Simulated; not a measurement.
# C2H5GeO (SMILES [CH]=[CH][GeH2][OH]) (doublet): what the fields show

```xyz
9

C    -0.1929    1.2417   -1.4888
C     0.3169    0.9170   -0.3390
Ge    0.3165   -0.9344    0.2742
O    -0.6288   -1.0539    1.7828
H    -0.3578    2.1133   -2.1077
H     0.7533    1.6700    0.3264
H     1.7185   -1.3913    0.6972
H    -0.2952   -1.8238   -0.8223
H    -1.5418   -0.7849    1.6602
```

Geometry: PBE0-D4/def2-TZVP.

The calculation used UKS PBE0-D4/def2-TZVPP.

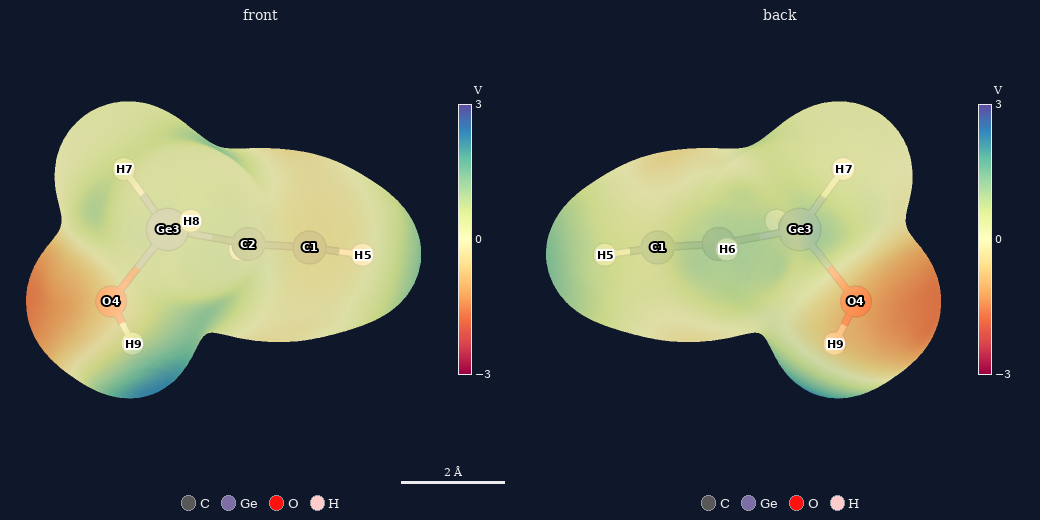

Figure 1. The electrostatic potential painted on the density surface at 0.002 e/bohr³, seen from the front and from behind; the colour scale runs from red (negative) to blue (positive).

Q: Describe the electrostatic potential map.

A: The most negative region (about −1.6 V) lies over O4, the most positive (about +2.3 V) over H9. O4 is a likely acceptor of a hydrogen bond.

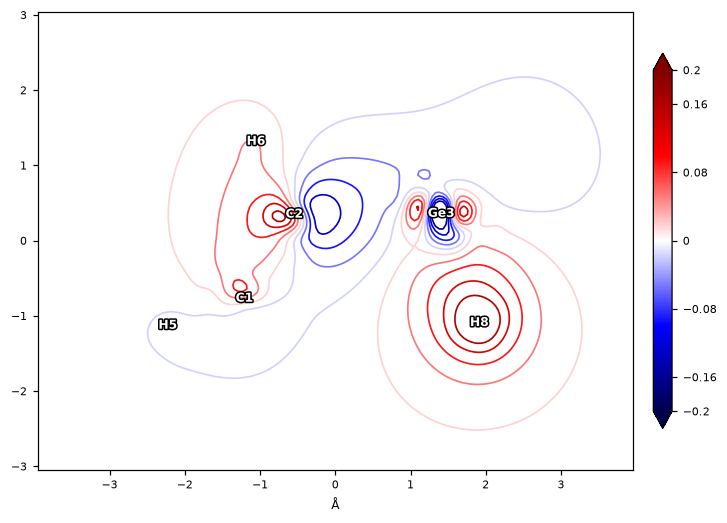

Figure 2. One frontier orbital on the plane of atoms C1, C2 and Ge3 (values in Å⁻³ᐟ²; the overall sign is arbitrary).

Q: Which orbital is it: HOMO (β) or LUMO (β)?

A: The HOMO (β), at −8.21 eV. By Hirshfeld shares it lies mainly on C2 (about 35 %), C1 (about 30 %), O4 (about 15 %) and Ge3 (about 10 %); π-bonding across C2–C1.

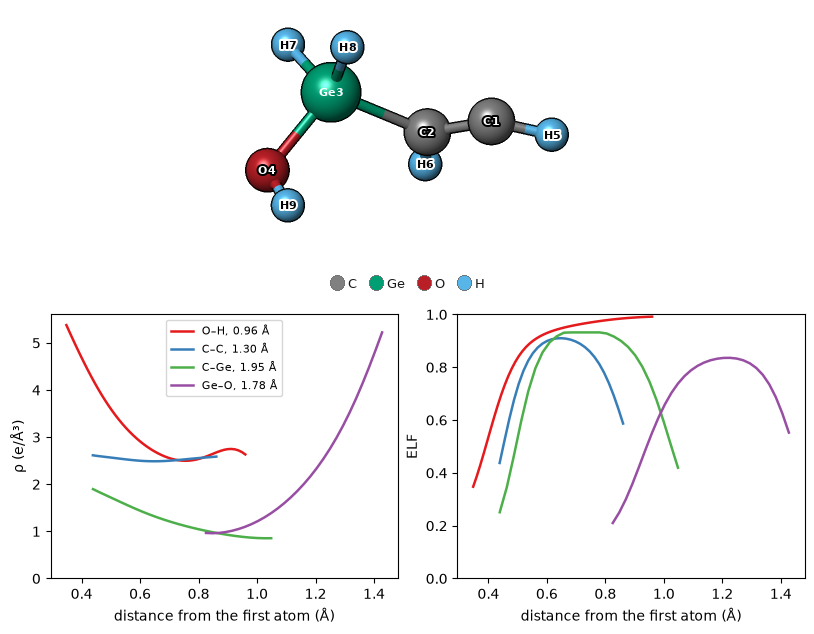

Figure 3. Total electron density and ELF along straight lines between neighbouring atoms. The curves leave out the atomic cores. The structure is drawn too.

Q: What can be read from the curves?

A: O–H (0.96 Å): ρ is about 3.8 e/Å³ halfway; the ELF climbs to about 1 towards the hydrogen, as it does in any bond to H: a covalent bond by its length.
C–C (1.30 Å): ρ is about 2.5 e/Å³ halfway; the ELF peaks at about 0.90 between the atoms (a multiple bond).
C–Ge (1.95 Å): the density is about 0.87 e/Å³ at the midpoint; the ELF peaks at about 0.95 in the valence shell of C, 0.7 Å from its nucleus, and is about 0.70 at the midpoint.
Ge–O (1.78 Å): ρ at the midpoint is about 0.98 e/Å³; the ELF peaks at about 0.85 in the valence shell of O, 0.6 Å from its nucleus, and is about 0.35 at the midpoint.

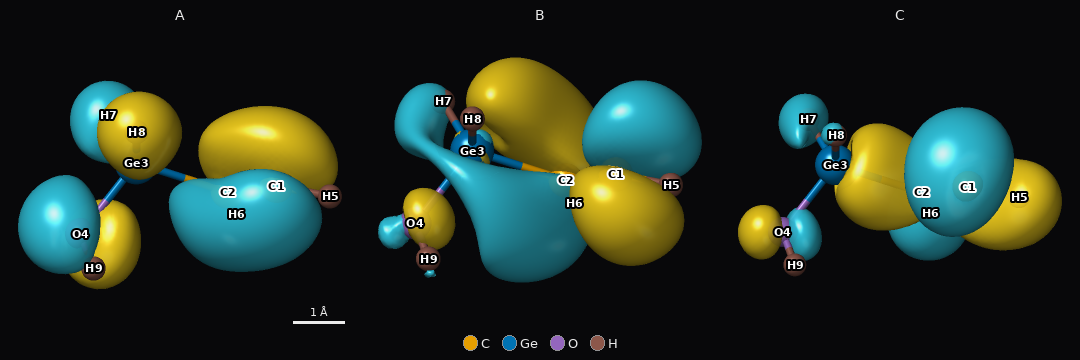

Figure 4. Three frontier orbitals at ±0.08 Å⁻³ᐟ² (yellow and cyan are the two phases), in no order.

Q: Which picture is the HOMO−1, the HOMO and the LUMO? All are α orbitals.

A: A is the HOMO−1 (α) (−8.42 eV). Its weight (Hirshfeld) is mainly on C1 (about 30 %), O4 (about 25 %), C2 (about 25 %) and Ge3 (about 10 %). C is the HOMO (α) (−6.63 eV). By Hirshfeld shares it lies mainly on C1 (about 55 %), C2 (about 15 %), Ge3 (about 10 %), H6 (about 10 %) and H5 (about 10 %). B is the LUMO (α) (−0.65 eV). It lies mainly on C1 (about 35 %), C2 (about 25 %) and Ge3 (about 20 %).

Q: What is the gap between the highest occupied and lowest empty α orbitals?

A: 5.98 eV between the orbital energies.

Run time: the PBE0-D4/def2-TZVPP single point behind this (9 atoms in its input) took 3.9 s of wall time on 4 threads of Arm Neoverse V2. The command was `dft run in.yaml --threads 4 --pin off --events-out ev --progress --plain --max-ram 10444MiB`. The host was shared, so the time is rough. The program was a development build.
